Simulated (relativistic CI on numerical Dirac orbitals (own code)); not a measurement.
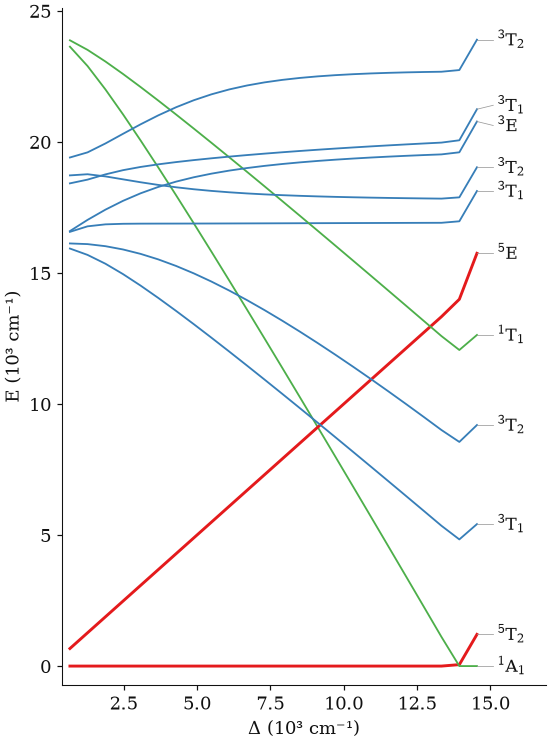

Term energies above the ground term against the cubic field splitting, with B = 670 cm⁻¹, C = 3,350 cm⁻¹. Parametric ligand-field model of a d shell (Racah B and C, crystal field, no spin-orbit coupling), computed by exact diagonalisation. Parity subscripts are left off.

**For which dⁿ configuration and site is this Tanabe–Sugano diagram drawn?**

d⁴ in a tetrahedral field (d⁶ in an octahedral field gives the same diagram). The ground state changes: ⁵T₂ from Δ = 670 cm⁻¹, then ¹A₁ from Δ = 13,940 cm⁻¹. This is a change of spin, from S = 2.0 to S = 0.0, between Δ = 13,330 cm⁻¹ and Δ = 13,940 cm⁻¹. At Δ = 13,940 cm⁻¹ the lowest spin-allowed transitions from ¹A₁ go to ¹T₁ at 12,100 cm⁻¹ (829 nm), ¹T₂ at 19,600 cm⁻¹ (510 nm) and ¹T₂ at 25,700 cm⁻¹ (389 nm).
